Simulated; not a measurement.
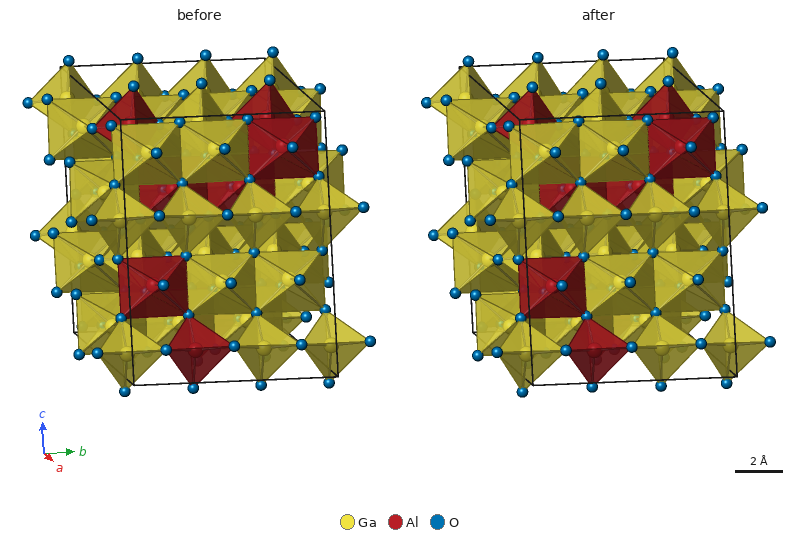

The structure of crystalline Ga$_{39}$Al$_{9}$O$_{72}$ (a generated structure) before (left) and after (right) a relaxation, at one scale.

A polyhedral model of the cell of the calculation, seen slightly off an axis.

The calculation used an electronic-structure code, DFT, PBEsol, PAW, plane waves. Settings: plane-wave cutoff 420 eV; k-point mesh 1 × 1 × 1; mesh shifted by (0.25, 0.25, 0.25); no spin polarisation; cell relaxed at fixed alpha, beta, gamma; force threshold 0.03 eV/Å; at most 80 steps.

> What changed between the two?

The largest moves relative to the cell, 0.11 Å, are those of O atoms. By element the largest moves are O 0.11 Å, Ga 0.07 Å, Al 0.06 Å. The drawn cell changes at constant volume: a 12.189 → 12.193 Å (0.0 %), b 9.069 → 9.067 Å (0.0 %), c unchanged at 11.554 Å. Among the contacts that change: Al–O 1.864 → 1.768 Å, Ga–O 1.999 → 2.091 Å, Al–O 1.973 → 1.885 Å, Al–O 2.090 → 2.001 Å. Bond angles that change, for instance: Ga–O–Ga 126.8° → 120.2°, Al–O–Al 109.6° → 115.8°, O–Al–O 109.2° → 114.5°. The space group stays P1 (No. 1). Over 4 accepted moves (5 points after the start) the energy falls by 20.3 meV per atom. Largest force component: 2.2 eV/Å at the start, 0.0069 eV/Å at the end. Pressure: 0.66 GPa at the start and 0.00 GPa at the end. The SCF was repeated once at an unchanged geometry on a basis and grid sized afresh for the cell, which shifted the energy by less than 0.05 meV per atom at most. The run took 10 s on 1 × NVIDIA H100 80GB HBM3 with 4 threads of AMD EPYC 7R13 Processor, peak memory 1.7 GiB.
